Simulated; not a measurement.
# Phonon-limited resistivity of Pd-Re-Pd stack of (100) layers, part 4 of 5

Wanted: the electron–phonon coupling λ, α²F(ω) and the phonon-limited resistivity of Pd-Re-Pd stack of (100) layers, on meshes from cheap to dear.

DFT PBE, scalar-relativistic, plane waves, PAW; PAW set soft_1.

So far, coupling constant λ: step 7 (electron–phonon run: q 3×3×1, k 9×9×1, scattering 12×12×1) 0.437. Also highest frequency, solved or plainly interpolated (cm⁻¹): step 5 (phonons: q 2×2×1, k 6×6×1) 203; step 6 (k-mesh 9×9×1, q mesh 3×3×1) 213.

## Step 8: Resistivity: q 3×3×1, k 9×9×1, scattering 16×16×1

The next rung changes the scattering mesh, which samples the Fermi surface.

Input file input.yaml:

```yaml
crystal:
  lattice:
    - [2.7393321626, 0.0, 0.0]
    - [0.0, 2.7393321626, 0.0]
    - [0.0, 0.0, 31.577680479]
  atoms:
    - { symbol: Pd, position: [0.0, 0.0, 0.1761399981] }
    - { symbol: Re, position: [0.5, 0.5, 0.2357494245] }
    - { symbol: Pd, position: [0.0, 0.0, 0.2953588509] }
  periodic: [true, true, false]
kpoints:
  mp_grid: { grid: [9, 9, 1] }
hamiltonian:
  xc: pbe
  pseudopotentials: { kind: paw, paw: { folder: soft_1 } }
scf:
  occupations: { method: methfessel_paxton, width: 0.2 }
output:
  eigenvalues: true
phonons:
  method: dfpt
  qmesh: [3, 3, 1]
  temperatures: { t_max: 1000, t_step: 50 }
  qpath:
    path: [[0.0, 0.0, 0.0], [0.0, 0.5, 0.0], [0.5, 0.5, 0.0], [0.0, 0.0, 0.0]]
    npoints: 10
  electrical_resistivity:
    mesh: [16, 16, 1]
    temperatures: [20.0, 50.0, 77.0, 100.0, 150.0, 200.0, 300.0, 400.0, 600.0, 800.0]
```

Command:

```
> dft run input.yaml --threads 8 --pin off --max-ram 20480MiB --backend cpu --events-out ev --progress --plain --runs-dir out
```

Numbers of over 12 decimals in the logs are rounded to 6 here.

Output:

```text
[...]
Crystal: 3 atoms, lattice volume = 236.957 Å³
Basis set: ecut = 420 eV, 4733 PW (Γ), exchange–correlation on 40×40×432 points (8 copies of the dense FFT grid, shifted against one another)
Bands: 31, of which v1, the nominal top of the filled ones, is band 26 counted from 1 (25 counted from 0)
Symmetry: 16 space group operations
k-points: 15 of 81 (irreducible under 8 space group operations)
[...]
SCF iter   1: F=—  HF=-24820.886002 eV  |F-HF|=—  |Δ(HF+E_count)|=         —  Δρ=1.19e-1  dr2=8.19e1  ethr=3.10e-3  ⟨swp⟩=17.3  Hψ=8083  notcnv=0  defer=6
[...]
SCF iter  14: F=-24813.662458 eV  HF=-24813.662458 eV  |F-HF|=3.42e-10  |Δ(HF+E_count)|=   1.02e-8  S|Δr|=    0.00e0  Δρ=4.22e-8  dr2=4.66e-12  ethr=1.00e-12  ⟨swp⟩=25.7  Hψ=5437  notcnv=0
SCF 1 converged in 14 iterations: F = -24813.662458 eV  dr2 = 4.66e-12
[...]
Bands: 36, of which v1, the nominal top of the filled ones, is band 26 counted from 1 (25 counted from 0)
k-points: 15 of 81
SCF iter   1: F=—  HF=-24820.886002 eV  |F-HF|=—  |Δ(HF+E_count)|=         —  Δρ=1.19e-1  dr2=8.19e1  ethr=3.10e-3  ⟨swp⟩=17.3  Hψ=4647  notcnv=0  defer=6
[...]
SCF iter  14: F=-24813.662458 eV  HF=-24813.662458 eV  |F-HF|=7.64e-11  |Δ(HF+E_count)|=   1.03e-8  S|Δr|=    0.00e0  Δρ=4.23e-8  dr2=4.67e-12  ethr=1.00e-12  ⟨swp⟩=4.0  Hψ=1869  notcnv=0
SCF 2 converged in 14 iterations: F = -24813.662458 eV  dr2 = 4.67e-12
[...]
SCF converged after 14 iterations
[...]
Free energy (F): -24813.662458 eV
[...]
Internal energy: -24813.663108 eV  (E = F + TS)
E sigma→0 (E₀):  -24813.662620 eV
Entropy (-TS):   0.000650 eV (0.217 meV/atom)
Fermi energy:    -4.393785 eV
[...]
--- Band table (eV; the first three rows and the last of 15) ---
  k-point 0: bands = [... 22 lower, -6.5228, -5.8623, -5.8040, -5.6854, -4.0915, -3.0603, -3.0603, -2.6615, ... 6 higher]
  k-point 1: bands = [... 22 lower, -6.5902, -5.9410, -5.8859, -5.7690, -4.1418, -3.6416, -2.9792, -2.4624, ... 6 higher]
  k-point 2: bands = [... 22 lower, -6.7927, -6.2704, -6.2581, -5.4203, -4.6321, -3.0684, -2.8563, -2.6339, ... 6 higher]
  k-point 14: bands = [... 22 lower, -4.9763, -4.9477, -4.3255, -3.1121, -1.3936, -1.1182, 0.7831, 2.6757, ... 6 higher]
  ° read free of the cell's end (the report's vacuum.weakly_bound_levels)
[...]
ASR residual: 8.446e-5 → 0.000e0 eV/Å²; symmetrization residual: 7.813e-7 eV/Å²
[...]
ASR residual per site (eV/Å²): 2.25e-5 8.45e-5 2.31e-5
  Γ frequencies (cm⁻¹): 0.00 0.00 0.00 102.66 102.66 138.27 138.27 157.90 195.64
--- Phonons (arbitrary-q DFPT): 3 irreducible q on the 3×3×1 mesh ---
[...]
interpolated dispersion: 31 rows × 9 modes
[...]
--- Electrical resistivity: potentials and phonons of a 3×3×1 supercell ---
[...]
at the Fermi level of each mesh (of a tensor half of its trace):
[...]
16×16×1                     1.4945              3.1277    0.4758    0.7169          12.359
          8×8×1                     1.6949              2.7505    0.6796    0.7864          11.914
          4×4×1                     1.8952              2.5596    0.7278    1.2072          12.805
  resistivity on the deck's mesh, µΩ·cm:
[...]
20.00     1.9817e-1              no     1.9817e-1     1.9817e-1      0.0000e0       4.7405e-1         2.0432e-1
     50.00      4.8312e0              no      4.8312e0      4.8312e0      0.0000e0        7.6029e0          4.7255e0
     77.00      1.1690e1              no      1.1690e1      1.1690e1      0.0000e0        1.6600e1          1.1449e1
    100.00      1.7760e1              no      1.7760e1      1.7760e1      0.0000e0        2.4397e1          1.7398e1
    150.00      3.0590e1              no      3.0590e1      3.0590e1      0.0000e0        4.1014e1          2.9969e1
    200.00      4.2995e1              no      4.2995e1      4.2995e1      0.0000e0        5.7256e1          4.2140e1
    300.00      6.7251e1              no      6.7251e1      6.7251e1      0.0000e0        8.9144e1          6.6006e1
    400.00      9.1319e1              no      9.1319e1      9.1319e1      0.0000e0        1.2081e2          8.9694e1
    600.00      1.3958e2              no      1.3958e2      1.3958e2      0.0000e0        1.8499e2          1.3688e2
    800.00      1.8755e2              no      1.8755e2      1.8755e2      0.0000e0        2.5087e2          1.8300e2
  sheet resistance at 20 K: 0.6276 Ω
[...]
sheet resistance at 50 K: 15.30 Ω
[...]
sheet resistance at 77 K: 37.02 Ω
[...]
sheet resistance at 100 K: 56.24 Ω
[...]
sheet resistance at 150 K: 96.87 Ω
[...]
sheet resistance at 200 K: 136.2 Ω
[...]
sheet resistance at 300 K: 213.0 Ω
[...]
sheet resistance at 400 K: 289.2 Ω
[...]
sheet resistance at 600 K: 442.0 Ω
[...]
sheet resistance at 800 K: 593.9 Ω
[...]
vibrations of 9 cells: unjudged by the run; compare a larger repeat
[...]
```

Elapsed: 2.3 min, on 8 threads of Arm Neoverse V2, shared host; peak memory 3.1 GiB.

Numbers from this step:

| Property | Result |
| --- | --- |
| sheet resistance 300K | 213 Ω/square, mean in the plane |
| resistivity at 300 K | 67.25 μΩ cm, mean of the axes, of the whole cell with its vacuum |
| coupling constant λ | 0.4758 |
| density of states at the Fermi level | 1.494 states/eV a spin and cell |
| log mean phonon energy ħω_log | 12.36 meV |
| transport coupling constant λ_tr | 0.7169, 0.7169, 0 (xx, yy, zz) |
| Drude plasma energy | 3.128, 3.128, 0 eV (xx, yy, zz), of the whole cell with its vacuum |
| second-moment phonon energy ħω₂ | 14.22 meV, from the broadened α²F curve |

Solved on the 3×3×1 mesh alone; all other wavevectors are interpolated. Phonon branches along the path, in cm⁻¹:

```
point  branch 1  branch 2  branch 3  branch 4  branch 5  branch 6  branch 7  branch 8  branch 9
    Γ         0         0         0       103       103       138       138       158       196
    X        67        90        99       102       106       144       192       199       206
    M       114       114       119       138       149       203       203       213       213
    Γ         0         0         0       103       103       138       138       158       196
```

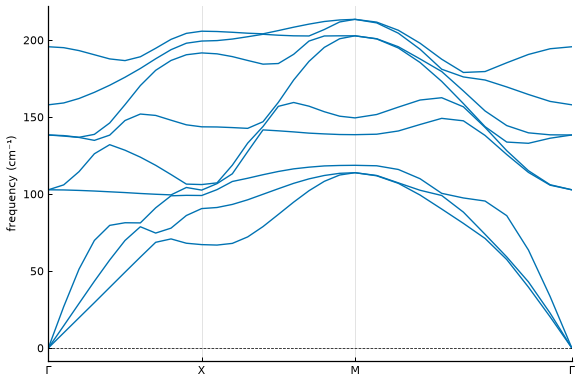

Phonon branches along the path.

The Eliashberg function α²F has structure finer than the step of the table below, so its rows give means over 1 meV, whole bins alone (the curve runs from 0.103 to 26.4 meV). Peaks (meV: height): α²F 8.4: 0.706, 13.7: 0.390, 14.6: 0.428, 17.9: 0.187, 23.5: 0.263; α²F tr 8.6: 0.904, 13.5: 0.619, 14.6: 0.877, 19.7: 0.218, 22.8: 0.438.

Eliashberg function α²F against phonon energy; means over each step:

```
phonon energy (meV)      α²F   α²F tr
                  1   3.5e-4   3.2e-4
                  2  0.00150  0.00126
                  3  0.00234  0.00260
                  4  0.00414  0.00599
                  5  0.00743   0.0135
                  6   0.0125   0.0206
                  7   0.0257   0.0354
                  8    0.204    0.237
                  9    0.268    0.417
                 10    0.167    0.269
                 11    0.200    0.395
                 12    0.270    0.494
                 13    0.331    0.554
                 14    0.327    0.477
                 15    0.126    0.225
                 16   0.0485   0.0794
                 17   0.0951   0.0946
                 18    0.153    0.145
                 19    0.130    0.123
                 20   0.0890    0.119
                 21   0.0441   0.0509
                 22   0.0989    0.164
                 23    0.222    0.352
                 24    0.153    0.181
                 25    0.152    0.178
```

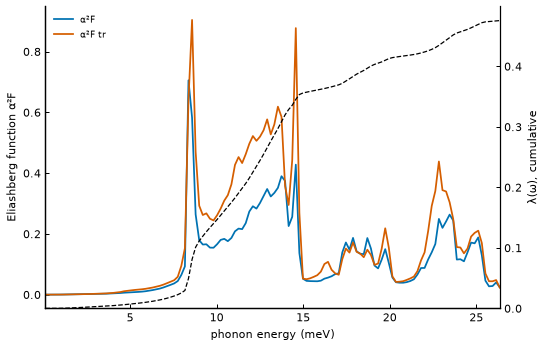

Eliashberg function α²F against phonon energy. The dashed line is the running λ.

Of the whole cell with its vacuum, so only the sheet resistance is a property of the layer; the means are those of the plane. Resistivity, by row:

```
T (K)  ρ_xx (μΩ cm)    ρ_yy  ρ_zz  ρ by Ziman's lowest order, mean  ρ by relaxation times, mean  within 2 % of the coarser mesh
   20        0.1982  0.1982     -                           0.4741                       0.2043                              no
   50         4.831   4.831     -                            7.603                        4.726                              no
   77         11.69   11.69     -                             16.6                        11.45                              no
  100         17.76   17.76     -                             24.4                         17.4                              no
  150         30.59   30.59     -                            41.01                        29.97                              no
  200         42.99   42.99     -                            57.26                        42.14                              no
  300         67.25   67.25     -                            89.14                        66.01                              no
  400         91.32   91.32     -                            120.8                        89.69                              no
  600         139.6   139.6     -                              185                        136.9                              no
  800         187.6   187.6     -                            250.9                          183                              no
```

The cell's resistivity over its height. The sheet resistance, along x by temperature:

```
temperature (K)  sheet resistance, along x (Ω/square)
             20                                 0.628
             50                                  15.3
             77                                  37.0
            100                                  56.2
            150                                  96.9
            200                                   136
            300                                   213
            400                                   289
            600                                   442
            800                                   594
```

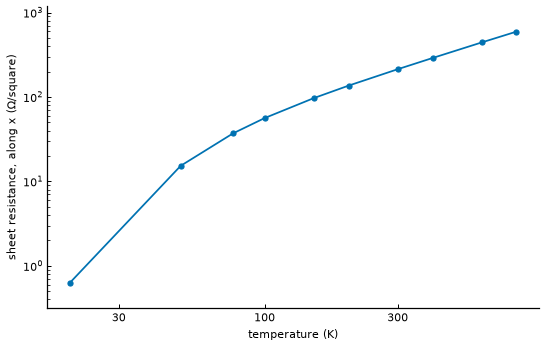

Sheet resistance, along x against temperature.

Some points of the scattering mesh along the symmetry lines, up to three branches each (those of largest λ), at most 39 rows; the frequencies are those of the scattering step, which can differ from the solved and plainly interpolated ones; single rows converge slowly. Mode couplings:

```
    q1      q2  q3  branch  ħω (meV)     λ_q  half width (meV)
     0  0.3125   0       1      7.62  0.0495            0.0135
     0  0.3125   0       2      9.64   0.133            0.0579
     0  0.3125   0       5     15.21  0.0279            0.0303
 0.125     0.5   0       1      8.63    0.32             0.112
 0.125     0.5   0       2     11.73   0.111            0.0718
 0.125     0.5   0       3     13.53  0.0945            0.0812
 0.375     0.5   0       1     13.06  0.0678            0.0543
 0.375     0.5   0       2     13.76   0.155             0.138
 0.375     0.5   0       3     14.61   0.225             0.226
0.3125  0.3125   0       1     11.48   0.101            0.0622
0.3125  0.3125   0       2     12.36  0.0814            0.0584
0.3125  0.3125   0       5     20.16  0.0551             0.105
```

Largest shares of lambda; single rows converge slowly. Strongest modes:

```
    q1      q2  q3  star  branch  ħω (meV)     λ_q  half width (meV)
0.0625  0.4375   0     8       1     8.386  0.4202            0.1387
 0.125  0.4375   0     8       1     8.678   0.316            0.1117
 0.125   0.375   0     8       1     8.726  0.3154            0.1128
0.0625   0.375   0     8       1     8.459  0.3027            0.1017
     0  0.4375   0     4       1     8.501  0.5341            0.1812
0.0625    -0.5   0     4       1     8.286  0.5115            0.1649
0.1875   0.375   0     8       1     9.615  0.2385            0.1035
0.1875  0.4375   0     8       1     9.571  0.2075           0.08926
```

300 K. The cumulative share of the conductivity, along x by mean free path:

```
mean free path (nm)  cumulative share of the conductivity, along x
              0.794                                        0.00266
              0.891                                        0.00410
                  1                                        0.00531
               1.12                                        0.00609
               1.26                                        0.00768
               1.41                                        0.00944
               1.58                                         0.0144
               1.78                                         0.0234
               2.00                                         0.0507
               2.24                                         0.0932
               2.51                                          0.124
               2.82                                          0.151
               3.16                                          0.196
               3.55                                          0.245
               3.98                                          0.372
               4.47                                          0.573
               5.01                                          0.756
               5.62                                          0.808
               6.31                                          0.873
               7.08                                          0.909
               7.94                                          0.910
               8.91                                          0.916
                 10                                          0.933
```

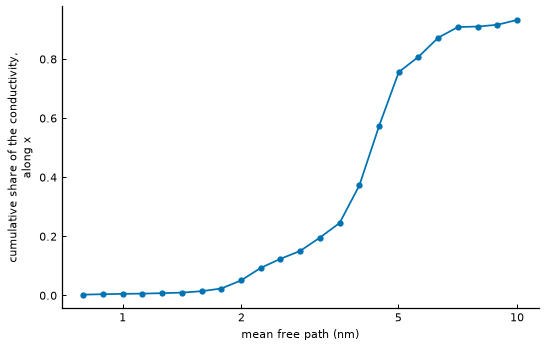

Cumulative share of the conductivity, along x against mean free path.

Resistivity by mesh:

```
   mesh  T (K)  mean rho (μΩ cm)
16x16x1     20            0.1982
16x16x1    300             67.25
16x16x1    800             187.6
  8x8x1     20            0.2822
  8x8x1    300             86.57
  8x8x1    800             229.2
  4x4x1     20            0.3777
  4x4x1    300             177.8
  4x4x1    800               474
```

No LO-TO term; unit eigenvectors of the mass-weighted matrix. Modes at Γ, with each element's share of the kinetic energy:

```
mode  frequency (cm⁻¹)  symmetry  Pd %  Re %
   1               0.0   unnamed    53    47
   2               0.0   unnamed    53    47
   3               0.0   unnamed    53    47
   4             102.7        Eg   100     0
   5             102.7        Eg   100     0
   6             138.3        Eu    47    53
   7             138.3        Eu    47    53
   8             157.9       A1g   100     0
   9             195.6       A2u    47    53
```

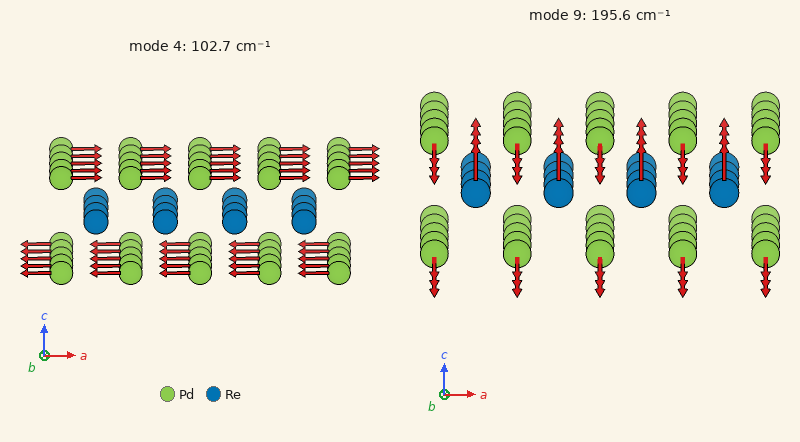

Displacement patterns of modes 4 and 9 at Γ; arrows are exaggerated. 4×4×1 cells are drawn. Some periodic images of atoms are drawn too.

The self-energy step met imaginary modes, so this run fell back to plain Fourier phonons and is not comparable with runs that kept it. By its own test the run is not converged in the mesh. λ = 0.476 and 213 Ω per square at 300 K, against 0.437 and 219 in the run with q 3×3×1, k 9×9×1, scattering 12×12×1 (+8.9 % and -2.7 %). The run's own test puts 29 % between its two finest meshes on the component of the resistivity at 300 K that moves most, more than that change. By the run's own test λ moves by 43 % between its two finest scattering meshes. A coarser mesh gave an imaginary mode at a wavevector that this mesh lacks.

(Continued in part 5 of 5.)

[Logs are printed without paths, hosts, clocks, repeated set-up lines and the standing remarks that a program may print on its own settings, such as how far it seeks lower states.]

[Hosts, paths, dates, database ids (printed as entryN), source tags and the programs' standing remarks are cut or masked in the printed files.]
